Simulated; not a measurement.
## Single-point calculation of Pb30YS32 (charge +1)

System: Pb30YS32 (defect cell, 63 atoms in the cell, total charge +1).
Method: DFT, r2SCAN, PAW, plane waves.

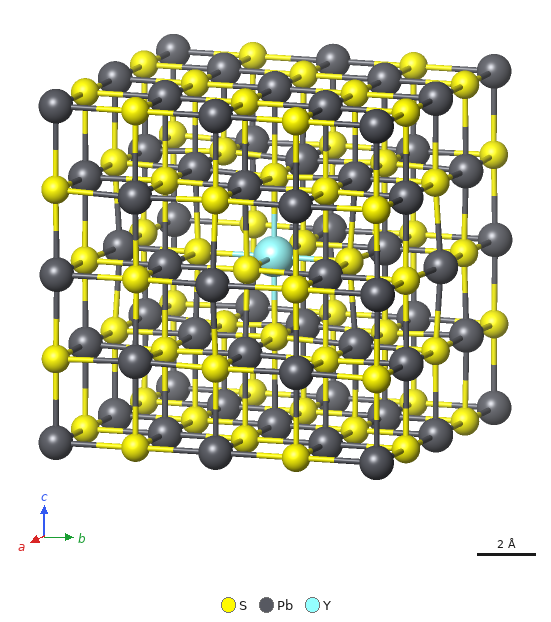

The structure as given in the input (ball-and-stick view of the cell of the calculation, seen slightly off an axis). An atom can appear more than once, as a periodic image.

Input file:
```yaml
crystal:
  lattice:
    - [11.800000, 0.000000, 0.000000]
    - [0.000000, 11.800000, 0.000000]
    - [0.000000, 0.000000, 11.800000]
  atoms:
    - { symbol: S, position: [0.249216, 0.000900, 0.000645] }
    - { symbol: S, position: [0.250659, 0.998300, 0.500951] }
    - { symbol: S, position: [0.251373, 0.499127, 0.000594] }
    - { symbol: S, position: [0.262035, 0.501653, 0.500906] }
    - { symbol: S, position: [0.749878, 0.000111, 0.999946] }
    - { symbol: S, position: [0.748391, 0.998861, 0.500322] }
    - { symbol: S, position: [0.749472, 0.498853, 0.999764] }
    - { symbol: S, position: [0.732413, 0.498808, 0.500331] }
    - { symbol: S, position: [0.000840, 0.248906, 0.000248] }
    - { symbol: S, position: [0.998137, 0.250586, 0.500643] }
    - { symbol: S, position: [0.000156, 0.749510, 0.000044] }
    - { symbol: S, position: [0.998631, 0.748167, 0.500456] }
    - { symbol: S, position: [0.499107, 0.251216, 0.000207] }
    - { symbol: S, position: [0.501475, 0.261845, 0.500468] }
    - { symbol: S, position: [0.498976, 0.749286, 0.999568] }
    - { symbol: S, position: [0.498629, 0.731840, 0.500220] }
    - { symbol: S, position: [0.000810, 0.000720, 0.248909] }
    - { symbol: S, position: [0.999144, 0.999053, 0.751576] }
    - { symbol: S, position: [0.000663, 0.499309, 0.250380] }
    - { symbol: S, position: [0.999805, 0.498475, 0.750555] }
    - { symbol: S, position: [0.499370, 0.000718, 0.250692] }
    - { symbol: S, position: [0.498465, 0.999877, 0.750887] }
    - { symbol: S, position: [0.499544, 0.499606, 0.262934] }
    - { symbol: S, position: [0.498988, 0.499099, 0.737697] }
    - { symbol: S, position: [0.250684, 0.250948, 0.243836] }
    - { symbol: S, position: [0.248002, 0.248025, 0.758095] }
    - { symbol: S, position: [0.249199, 0.751699, 0.248147] }
    - { symbol: S, position: [0.249316, 0.749812, 0.753093] }
    - { symbol: S, position: [0.751196, 0.249325, 0.247696] }
    - { symbol: S, position: [0.749776, 0.249397, 0.752611] }
    - { symbol: S, position: [0.749754, 0.749920, 0.248353] }
    - { symbol: S, position: [0.750244, 0.750366, 0.751286] }
    - { symbol: Pb, position: [0.000595, 0.000614, 0.000199] }
    - { symbol: Pb, position: [0.005029, 0.005280, 0.500370] }
    - { symbol: Pb, position: [0.001229, 0.498966, 0.000571] }
    - { symbol: Pb, position: [0.013786, 0.493688, 0.500180] }
    - { symbol: Pb, position: [0.498751, 0.001471, 0.000330] }
    - { symbol: Pb, position: [0.493396, 0.015076, 0.500165] }
    - { symbol: Pb, position: [0.499795, 0.499946, 0.001143] }
    - { symbol: Pb, position: [0.250273, 0.250222, 0.000923] }
    - { symbol: Pb, position: [0.249808, 0.750379, 0.000671] }
    - { symbol: Pb, position: [0.250684, 0.751905, 0.500266] }
    - { symbol: Pb, position: [0.750692, 0.249752, 0.000669] }
    - { symbol: Pb, position: [0.752142, 0.250596, 0.500102] }
    - { symbol: Pb, position: [0.749858, 0.749716, 0.000394] }
    - { symbol: Pb, position: [0.750533, 0.750488, 0.499923] }
    - { symbol: Pb, position: [0.250492, 0.006140, 0.256591] }
    - { symbol: Pb, position: [0.248471, 0.003858, 0.744363] }
    - { symbol: Pb, position: [0.251270, 0.496869, 0.255821] }
    - { symbol: Pb, position: [0.249631, 0.494445, 0.745848] }
    - { symbol: Pb, position: [0.751078, 0.001779, 0.252736] }
    - { symbol: Pb, position: [0.748359, 0.000277, 0.747456] }
    - { symbol: Pb, position: [0.752327, 0.499719, 0.252969] }
    - { symbol: Pb, position: [0.750366, 0.497820, 0.748290] }
    - { symbol: Pb, position: [0.006656, 0.250596, 0.256647] }
    - { symbol: Pb, position: [0.004065, 0.248550, 0.744411] }
    - { symbol: Pb, position: [0.001798, 0.751002, 0.252819] }
    - { symbol: Pb, position: [0.000279, 0.748367, 0.747482] }
    - { symbol: Pb, position: [0.497416, 0.251191, 0.255477] }
    - { symbol: Pb, position: [0.494415, 0.249740, 0.745943] }
    - { symbol: Pb, position: [0.499773, 0.752348, 0.253066] }
    - { symbol: Pb, position: [0.498024, 0.750458, 0.748244] }
    - { symbol: Y, position: [0.495706, 0.495898, 0.500771] }
  symmetry: { detect: false }
kpoints:
  mp_grid: { grid: [1, 1, 1], shift: [0.25, 0.25, 0.25] }
hamiltonian:
  xc: r2scan
total_charge: 1
scf:
  occupations: { method: fermi_dirac, width: 0.01 }
output:
  forces: true
  eigenvalues: true
  populations: true
  charged_corrections: { epsilon: 170 }
  eigenstates: { kpoints: [[0.25, 0.25, 0.25]], e_range: [-6.0, 6.0], localisation: true }
```

Run on 1 × NVIDIA H100 80GB HBM3, 4 threads of AMD EPYC, 45 GiB of memory available, shared host.

Command:
```bash
dft run in.yaml --threads 4 --pin off --max-ram 42750MiB --runs-dir r --events-out ev --progress --plain --backend cuda --devices 0, --max-vram 37GiB
```

What the program printed:
```
Pseudopotentials: kind: paw
Functional definition: r2SCAN
  parameter k0 = 0.174
  parameter k1 = 0.065
  parameter a1 = 4.9479
  exchange = r2scan_x(k0 = k0, k1 = k1, a1 = a1)
  correlation = r2scan_c
Crystal: 63 atoms, lattice volume = 1643.032 Å³
Basis set: ecut = 500 eV, 41851 PW (Γ), exchange–correlation on 360×360×360 points (64 copies of the dense FFT grid, shifted against one another)
Bands: 374, of which v1, the nominal top of the filled ones, is band 311 counted from 1 (310 counted from 0)
Symmetry: 1 space group operations
k-points: 1
Non-local potential: S, projectors of the file, l = 0: 2, l = 1: 2, l = 2: 2
Non-local potential: Pb, projectors of the file, l = 0: 2, l = 1: 2, l = 2: 2, l = 3: 2
Non-local potential: Y, projectors of the file, l = 0: 3, l = 1: 2, l = 2: 2, l = 3: 1
PAW form: soft (Blöchl's): semilocal exchange-correlation on the pseudo side does not see the compensation charge
PAW frozen core: S, regenerated for the run's functional (the file was generated under x = pbe(κ = 0.804, μ = 0.2195149727645171), c = pbe(β = 0.06672455060314922))
PAW frozen core: Pb, regenerated for the run's functional (the file was generated under x = pbe(κ = 0.804, μ = 0.2195149727645171), c = pbe(β = 0.06672455060314922))
PAW frozen core: Y, regenerated for the run's functional (the file was generated under x = pbe(κ = 0.804, μ = 0.2195149727645171), c = pbe(β = 0.06672455060314922))
PAW one-centre angular grid: S, 302 points (default); XC on 160 Gauss nodes
PAW one-centre angular grid: Pb, 590 points (default); XC on 160 Gauss nodes
PAW one-centre angular grid: Y, 590 points (default); XC on 160 Gauss nodes
Initial density: superposition of atomic densities (neutral atoms scaled as one to the charged cell's electrons: chi_scale 0, normalization atom), corrected by the library's trained network
Initial wavefunctions: pseudopotential atomic-orbital guess
Functional: x = r2scan, c = r2scan; τ floored in thin density (d = 2e-4 eV/Å³)
SCF iter   1: F=—  HF=-390524.364635 eV  |F-HF|=—  |Δ(HF+E_count)|=         —  Δρ=8.45e-3  dr2=1.19e0  dr2_τ=8.47e-2  ethr=1.77e-3  ⟨swp⟩=6.0  Hψ=1393  notcnv=0  defer=37
preconditioner: auto → Resta (q_TF=auto, 2.321 Å⁻¹)  ε∞=3.4  [insulator: Δε(μ)=0.167 eV  Ē_g=14.638 eV  σ=0.010 eV  W_gap=1.00  n_scr=340 (ndim 8)  ℏωp=22.7 eV  f_vac=0.009  D(μ)=0.10/eV (n_scr^D=0)  ε∞_Penn≈3.4]
SCF iter   2: F=—  HF=-390524.416892 eV  |F-HF|=—  |Δ(HF+E_count)|=   5.23e-2  Δρ=3.65e-3  dr2=3.01e-1  dr2_τ=1.09e-2  ethr=1.92e-4  ⟨swp⟩=4.0  Hψ=753  notcnv=0  defer=55
SCF iter   3: F=—  HF=-390524.385638 eV  |F-HF|=—  |Δ(HF+E_count)|=   3.13e-2  Δρ=1.78e-3  dr2=1.34e-1  dr2_τ=3.20e-3  ethr=4.85e-5  ⟨swp⟩=3.0  Hψ=504  notcnv=0  defer=55
SCF iter   4: F=—  HF=-390524.378244 eV  |F-HF|=—  |Δ(HF+E_count)|=   7.39e-3  Δρ=6.77e-4  dr2=1.12e-2  dr2_τ=3.64e-4  ethr=2.16e-5  ⟨swp⟩=2.0  Hψ=408  notcnv=0  defer=55
SCF iter   5: F=—  HF=-390524.378097 eV  |F-HF|=—  |Δ(HF+E_count)|=   1.47e-4  Δρ=2.73e-4  dr2=2.56e-3  dr2_τ=8.74e-5  ethr=1.80e-6  ⟨swp⟩=2.0  Hψ=452  notcnv=0  defer=55
SCF iter   6: F=—  HF=-390524.379294 eV  |F-HF|=—  |Δ(HF+E_count)|=   1.20e-3  Δρ=8.76e-5  dr2=2.25e-4  dr2_τ=9.58e-6  ethr=4.12e-7  ⟨swp⟩=2.0  Hψ=431  notcnv=0  defer=55
SCF iter   7: F=—  HF=-390524.378179 eV  |F-HF|=—  |Δ(HF+E_count)|=   1.11e-3  Δρ=2.84e-5  dr2=3.30e-5  dr2_τ=1.04e-6  ethr=3.61e-8  ⟨swp⟩=2.0  Hψ=450  notcnv=0  defer=55
SCF iter   8: F=—  HF=-390524.379494 eV  |F-HF|=—  |Δ(HF+E_count)|=   1.31e-3  Δρ=1.59e-5  dr2=1.87e-5  dr2_τ=4.86e-7  ethr=5.31e-9  ⟨swp⟩=2.0  Hψ=457  notcnv=0  defer=55
SCF iter   9: F=—  HF=-390524.379493 eV  |F-HF|=—  |Δ(HF+E_count)|=   9.18e-7  Δρ=5.87e-6  dr2=9.82e-7  dr2_τ=1.85e-8  ethr=3.01e-9  ⟨swp⟩=2.0  Hψ=401  notcnv=0  defer=55
SCF iter  10: F=—  HF=-390524.379494 eV  |F-HF|=—  |Δ(HF+E_count)|=   5.16e-7  Δρ=4.62e-6  dr2=2.14e-6  dr2_τ=2.84e-8  ethr=1.58e-10  ⟨swp⟩=2.0  Hψ=459  notcnv=0  defer=55
SCF iter  11: F=-390524.379494 eV  HF=-390524.379494 eV  |F-HF|=5.41e-9  |Δ(HF+E_count)|=   1.57e-7  Δρ=1.13e-6  dr2=6.02e-8  dr2_τ=1.75e-9  ethr=1.61e-11  ⟨swp⟩=14.0  Hψ=2338  notcnv=0
SCF 1 converged in 11 iterations: F = -390524.379494 eV  dr2 = 6.02e-8
  greatest PAW one-centre occupation: 0.996 electrons in one spin orbital (limit 2), on the Y atom at site 62 (counted from 0), in its partial waves of l = 0
```

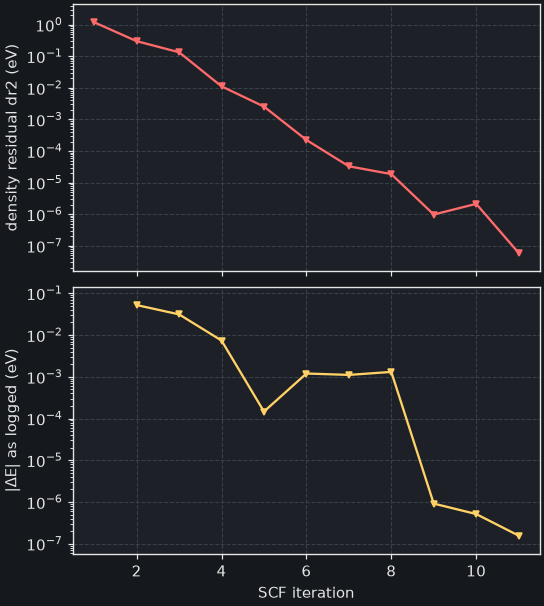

Convergence of the self-consistent field: density residual dr2 and size of the energy change against the SCF iteration. The residual comes down, with one marked jump up, by a factor of about 2, at step 10.

```
NSCF: frozen V_eff on 1 k-points
SCF converged after 11 iterations
Free energy (F): -390524.379494 eV
Harris-Foulkes:  -390524.379494 eV  (|F-HF|=5.41e-9)
Internal energy: -390524.378714 eV  (E = F + TS)
E sigma→0 (E₀):  -390524.379104 eV
Entropy (-TS):   -0.000780 eV (-0.012 meV/atom)
Fermi energy:    7.700205 eV
--- Per-component energies (eV) ---
  E_band       = -2208.470076
  E_kinetic    = 12297.062473
  E_local      = -38459.921847  (includes V_loc(G=0)·N_el)
  E_nonlocal   = 11480.471946
  E_hartree    = 14995.106686
  E_xc         = -9363.658853
  E_vxc        = -7602.530615  (∫ρ·V_xc dr)
  E_paw        = -335280.060755  (= ΣΔE_a)
  E_vpaw       = -10380.803168  (= ΣTr[D̂ρ^β])
  E_aug_tail   = 0.000598  (compensation charges beyond the density's cutoff)
  E_vtau       = 467.036942  (kinetic-family band-sum trace: ∫τ·v_τ [+ j·A + Jᵃ·Aᵃ] dr)
  E_ewald      = -46218.677545
  E_core_change = 25.298583  (= ΣΔE_core)
  E_smearing   = -0.000780  (= −TS)
  E_closure    = 0.000000  (closes the sum)
  E_deformation_potential = 13.732093  (in the stress; not in F)
  Σ components = -390524.379494   (vs F -390524.379494, Δ=0.00e0)
--- Forces (eV/Å), atoms counted from 1 ---
  atom   1  S     -0.00491823    -0.03311616    -0.00338228
  atom   2  S      0.00414247     0.05625058    -0.01035840
  atom   3  S     -0.00373411     0.03322104     0.01479707
  atom   4  S     -0.04158976    -0.06202470     0.00350258
  atom   5  S     -0.00249083    -0.01629460     0.00600676
  atom   6  S      0.01055234    -0.01255949    -0.00713540
  atom   7  S      0.00019483     0.02227379     0.00882319
  atom   8  S      0.02276866     0.00918142    -0.00500177
  atom   9  S     -0.03066504     0.00077502     0.00157110
  atom  10  S      0.05970480     0.00628955    -0.00809178
  atom  11  S     -0.01528565     0.00367819     0.00450800
  atom  12  S     -0.00942035     0.01330408    -0.01055308
  atom  13  S      0.03288278    -0.00027574     0.01689421
  atom  14  S     -0.05673278    -0.02096503     0.01086846
  atom  15  S      0.01958393     0.00377243     0.01227048
  atom  16  S      0.01467153     0.04044749    -0.00325223
  atom  17  S     -0.02245164    -0.02148458     0.01137890
  atom  18  S     -0.01294291    -0.01117823    -0.01761386
  atom  19  S     -0.00025836     0.00833217     0.01984120
  atom  20  S     -0.01087832     0.01002073    -0.00913924
  atom  21  S      0.00810691     0.00042735     0.01419719
  atom  22  S      0.01214903    -0.00899784    -0.01412907
  atom  23  S      0.02442701     0.02093714    -0.02024333
  atom  24  S      0.00136304    -0.00230359     0.02529759
  atom  25  S      0.02144955     0.01632149     0.09339811
  atom  26  S     -0.00185164    -0.00391695    -0.09698670
  atom  27  S      0.00274127     0.00802706     0.01044734
  atom  28  S      0.00335448    -0.01670417    -0.01713570
  atom  29  S      0.01964480     0.00158647     0.01621463
  atom  30  S     -0.01636013     0.00225990    -0.00987344
  atom  31  S      0.00609478     0.00187852     0.01402162
  atom  32  S     -0.00432617    -0.00767917    -0.00604117
  atom  33  Pb     0.00371743     0.00212987    -0.01662383
  atom  34  Pb     0.02815232     0.02191978     0.01738543
  atom  35  Pb     0.01969995    -0.01125051    -0.00809803
  atom  36  Pb     0.00683502    -0.03870846     0.00492077
  atom  37  Pb    -0.00273503     0.01022638     0.00118169
  atom  38  Pb    -0.03856476    -0.01561240     0.00104510
  atom  39  Pb    -0.01281772    -0.01352674     0.00409403
  atom  40  Pb    -0.00536127    -0.00289697     0.00523300
  atom  41  Pb    -0.01105775     0.00590867    -0.00266445
  atom  42  Pb    -0.01035853     0.01717423     0.00672351
  atom  43  Pb     0.00258082    -0.01381965    -0.01095295
  atom  44  Pb     0.00969074    -0.01131385     0.00964375
  atom  45  Pb     0.00756716     0.01340652    -0.00981562
  atom  46  Pb    -0.00022800     0.00766449     0.00510655
  atom  47  Pb     0.00551391     0.03510917     0.01254348
  atom  48  Pb    -0.01074791     0.04534031    -0.00344232
  atom  49  Pb    -0.00659442    -0.04538944    -0.01727327
  atom  50  Pb    -0.01040539    -0.02853753     0.00657093
  atom  51  Pb    -0.00202525    -0.00024026    -0.02107681
  atom  52  Pb     0.01557829     0.00825713     0.01463674
  atom  53  Pb    -0.00901738    -0.00794121    -0.01310526
  atom  54  Pb     0.01423215    -0.00504665     0.00503807
  atom  55  Pb     0.02727551    -0.00031255     0.00746861
  atom  56  Pb     0.04135733    -0.01171071    -0.00297817
  atom  57  Pb     0.00157913     0.00288494    -0.02071699
  atom  58  Pb     0.00686144     0.01608196     0.01662058
  atom  59  Pb    -0.05726031    -0.00448786    -0.01399260
  atom  60  Pb    -0.02533066    -0.01115230     0.00373170
  atom  61  Pb    -0.01104181    -0.00648318    -0.01200831
  atom  62  Pb    -0.00898687     0.01388050     0.00505598
  atom  63  Y      0.00198639    -0.01304506    -0.01936396
  max |Σ_I F_I| component: 2.08e-5 eV/Å
--- Charged-cell corrections in eV (Makov–Payne, q = +1.000 e, ε = 170.000) ---
  F (periodic)     = -390524.379494  (uncorrected; the corrections below are reported, never added to it)
  E_corr1          = +0.010183  (monopole, q²α_M/2εL)
  F Makov-Payne    = -390524.369310  (F + E_corr1; no measured alignment; for a localised charge, not one spread in a band: unchecked)
--- Band table (eV) ---
  k-point 0: bands = ["-36.1429", "-15.5037", "-15.4689", "-15.4687", "-9.5649", "-9.5361", "-9.5215", "-9.5176", "-9.4770", "-9.4561", ... 164 levels left out ..., "-4.5271", "-4.5240", "-4.4891", "-4.4254", "-4.4199", "-4.3948", "-4.3622", "-4.3494", "-4.3407", "-4.3338", "-4.2863", "-4.2578", "-0.7422", "-0.7203", "-0.6599", "-0.4659", "-0.4231", "-0.4185", "-0.3709", "-0.2686", "-0.2497", "-0.2353", "-0.2104", "-0.1818", "-0.1195", "-0.0499", "-0.0385", "-0.0249", "0.0023",
      "0.0970", "0.1504", "0.1629", "0.2104", "0.3555", "0.3776", "0.4263", "0.4774", "0.5178", "0.7589", "0.8701", "0.8771", "1.5571", "3.2425", "3.2764", "3.2807", "3.5815", "3.5978", "3.6254", "3.6329", "3.7020", "3.7319", "3.9945", "4.0160", "4.0173", "4.1925", "4.2502", "4.2728", "4.3011", "4.3246", "4.3389", "4.4489", "4.5207", "4.5244", "4.6285", "4.6333", "4.6605", "4.6932", "4.7903", "4.8017",
      "4.8210", "4.8298", "4.8447", "4.9074", "4.9875", "5.0438", "5.0534", "5.0696", "5.0987", "5.1100", "5.1646", "5.2177", "5.2405", "5.3312", "5.3689", "5.4072", "5.4219", "5.4232", "5.4426", "5.4765", "5.4962", "5.5383", "5.5666", "5.5705", "5.5925", "5.6232", "5.6574", "5.6598", "5.6798", "5.7316", "5.7429", "5.7721", "5.8056", "5.8556", "5.8924", "5.9417", "5.9507", "6.1258", "6.1579", "6.1759",
      "6.2080", "6.2101", "6.2705", "6.3468", "6.3619", "6.5147", "6.5597", "6.5638", "6.5852", "6.6012", "6.6456", "6.6957", "6.7937", "6.8176", "6.9347", "6.9622", "7.0103", "7.0619", "7.0787", "7.0989", "7.1967", "7.2129", "7.2710", "7.3254", "7.3291", "7.4797", "7.6103", "7.6410", "7.7590", "9.6226", "9.7776", "9.8376", "9.8390", "10.0004", "10.0253", "10.1142", "10.3283", "10.3449", "10.3723", "10.3865",
      "10.4631", "10.4769", "10.5984", "10.6468", "10.6568", "10.6804", "10.6961", "10.7563", "10.8097", "10.8459", "10.9116", "10.9155", "10.9696", "11.0044", "11.0153", "11.0229", "11.0425", "11.0664", "11.0855", "11.1362", "11.1987", "11.2043", "11.2658", "11.3330", "11.3689", "11.4329", "11.4528", "11.5644", "11.5793", "11.6049", "11.6176", "11.6649", "11.6914", "11.7057", "11.7338", "11.7471", "11.7819", "12.0722", "12.2987", "12.3562",
      "12.4335", "12.4640", "12.4809", "12.5091", "12.5138", "12.5521", "12.5637", "12.5904", "12.6268", "12.6813", "12.6839"]
--- Löwdin populations: 63 sites ---
  site symbol       q [e]
     0      S      6.4682
     1      S      6.4725
     2      S      6.4757
     3      S      6.4903
     4      S      6.4742
     5      S      6.4898
     6      S      6.4823
     7      S      6.5085
     8      S      6.4684
     9      S      6.4721
    10      S      6.4741
    11      S      6.4897
    12      S      6.4754
    13      S      6.4904
    14      S      6.4826
    15      S      6.5079
    16      S      6.4669
    17      S      6.4658
    18      S      6.4729
    19      S      6.4745
    20      S      6.4732
    21      S      6.4742
    22      S      6.4931
    23      S      6.4924
    24      S      6.4600
    25      S      6.4580
    26      S      6.4836
    27      S      6.4834
    28      S      6.4833
    29      S      6.4836
    30      S      6.4844
    31      S      6.4814
    32     Pb     13.4181
    33     Pb     13.4188
    34     Pb     13.4189
    35     Pb     13.3904
    36     Pb     13.4190
    37     Pb     13.3912
    38     Pb     13.3890
    39     Pb     13.4194
    40     Pb     13.4176
    41     Pb     13.4416
    42     Pb     13.4176
    43     Pb     13.4421
    44     Pb     13.4192
    45     Pb     13.4247
    46     Pb     13.4124
    47     Pb     13.4129
    48     Pb     13.4162
    49     Pb     13.4191
    50     Pb     13.4222
    51     Pb     13.4192
    52     Pb     13.4234
    53     Pb     13.4198
    54     Pb     13.4130
    55     Pb     13.4130
    56     Pb     13.4224
    57     Pb     13.4193
    58     Pb     13.4163
    59     Pb     13.4192
    60     Pb     13.4231
    61     Pb     13.4195
    62      Y     10.1477
  spilling = 0.003185 (of n_electrons = 622.000000)
```

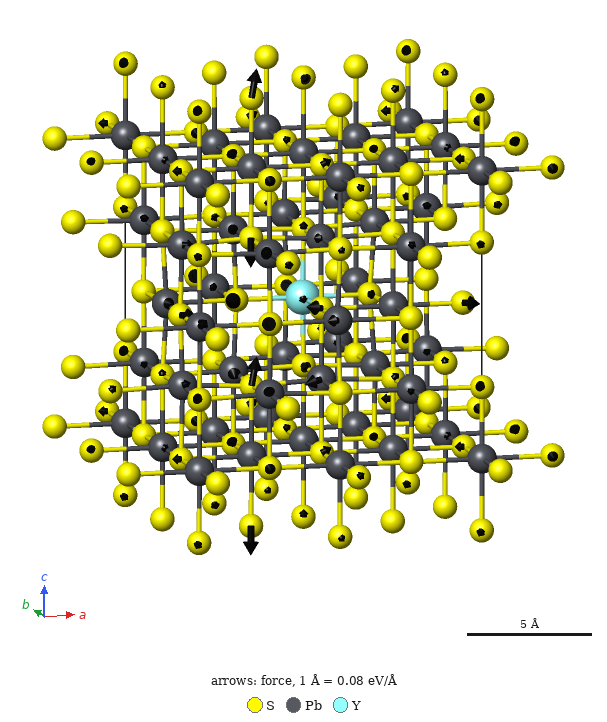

Forces on the atoms as black arrows (ball-and-stick view of the cell of the calculation, seen slightly off an axis; bonded neighbours outside the cell are drawn too). The largest act on S25, S26 (0.10 eV/Å); S4 (0.07 eV/Å); S10, S14 (0.06 eV/Å); Pb59 (0.06 eV/Å), among others. Atoms are counted from 1 in the order of the input and aren't labelled in the picture. 

Key numbers:

- outcome: converged
- electrons treated: 622
- free energy: −390524.3795 eV
- Fermi energy: 7.700 eV
- largest force (length of the vector): 0.097 eV/Å
- wall time: 10 s (CPU time 21 s)
- peak memory: 4 GiB

The cell is charged and computed with a neutralising background, so its energy and pressure depend on the cell and aren't those of a real crystal. Spin–orbit coupling is left out, which matters for Pb. The k-point mesh is coarse for a cell of this size, so the results may not be converged.
